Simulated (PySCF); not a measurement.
# C₅H₁₂OSi₂ (SMILES CC(C)O[SiH2]C#C[SiH3]): what the fields show

Input file:

```
{"job": {"kind": "nmr", "xc": "PBE0", "basis": "pcSseg-1"}, "charge": 0, "multiplicity": 1}
C     -1.530528    -0.583230     0.811123
C     -1.567506     0.674720    -0.037110
C     -2.970629     1.211455    -0.237816
O     -1.017413     0.397558    -1.320142
Si     0.526813     0.788239    -1.773615
C      1.771404    -0.096676    -0.742245
C      2.588855    -0.690600    -0.049416
Si     3.809989    -1.588107     0.985824
H     -0.497411    -0.939958     0.933878
H     -2.116003    -1.379709     0.326481
H     -1.954485    -0.395453     1.809221
H     -0.960164     1.456821     0.463350
H     -2.952086     2.120233    -0.856604
H     -3.589585     0.459495    -0.751190
H     -3.441448     1.453891     0.726727
H      0.677968     0.368581    -3.189444
H      0.778629     2.251433    -1.609645
H      4.232942    -2.836497     0.288175
H      3.182381    -1.935492     2.293809
H      4.999344    -0.718594     1.218232
```

Launched as:

```sh
OMP_NUM_THREADS=1 python probes_run.py task.json out
```

Geometry: PBE0-D3(BJ)/def2-SVP.

Level of theory: PBE0/pcSseg-1, SCF density, gas phase, non-relativistic (PySCF).

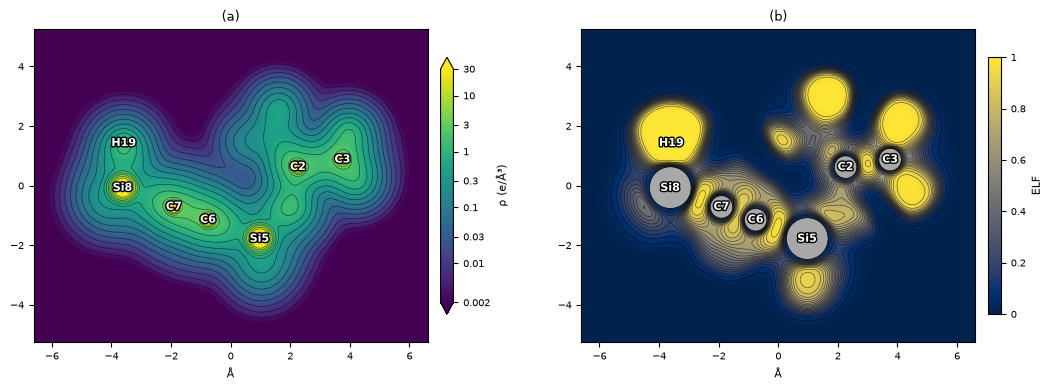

Figure 1. (a) total electron density; (b) electron localisation function on the plane of atoms C7, Si8 and H19. Grey discs cover the atomic cores in the ELF map.

Describe what can be read from this map.

- The plane passes through C, Si and H nuclei.
- C–C (1.23 Å): ρ at the midpoint is about 2.7 e/Å³; the ELF peaks at about 0.85 between the atoms (a short, multiple covalent bond).
- C–Si (1.84 Å): ρ is about 0.94 e/Å³ halfway; the ELF peaks at about 0.95 between the atoms, as expected for a covalent bond.
- Si–H (1.49 Å): ρ is about 0.79 e/Å³ halfway; the ELF climbs to about 1 towards the hydrogen, as it does in any bond to H.

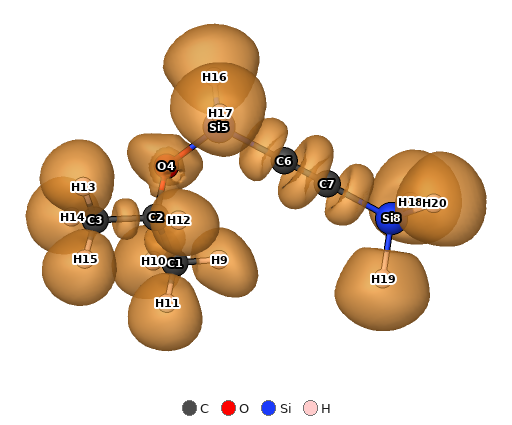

Figure 2. Isosurface of the electron localisation function at 0.75 (orange), seen at a tilt. Core shells and regions of very low density are left out.

Describe the localisation domains.

The surface consists of three regions between bonded C–C atoms (shared pairs), two regions between bonded C–Si atoms (shared pairs), twelve regions around hydrogen nuclei and one region on O in which the atom's valence shell and bonds are merged.


 C–O (1.42 Å): the ELF peaks at about 0.85 between the atoms (a shared but strongly polarised pair).

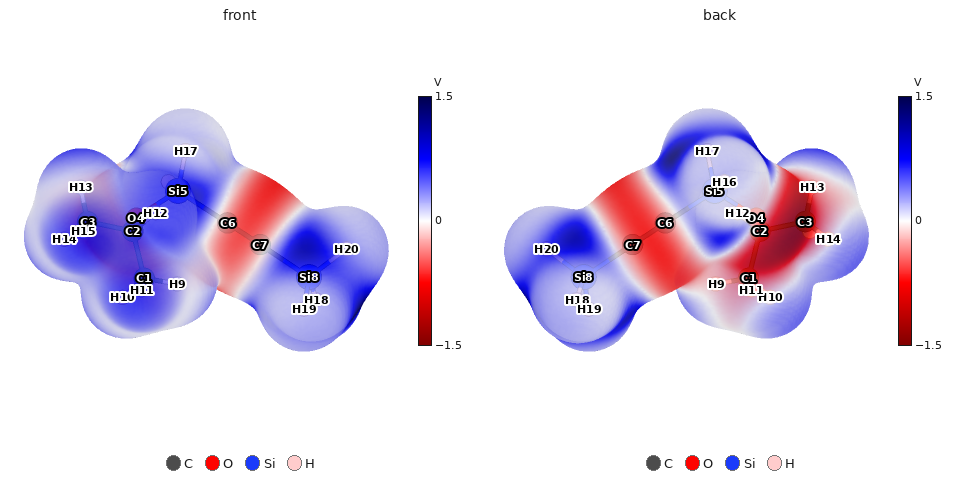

Figure 3. The molecular electrostatic potential painted on the density surface at 0.002 e/bohr³, seen from the front and from behind; the colour scale runs from red (negative) to blue (positive).

Where is the surface potential most negative and most positive?

The most negative region (about −1.3 V) lies over O4, the most positive (about +1.3 V) over Si5 and Si8. O4 is a likely acceptor of a hydrogen bond.

Time and hardware: the PBE0/pcSseg-1 NMR shielding run behind this (20 atoms in its input) took 2.8 min on one thread of Intel Xeon at 2.5 GHz, with a peak memory of 1 GiB. The host was shared with other jobs.
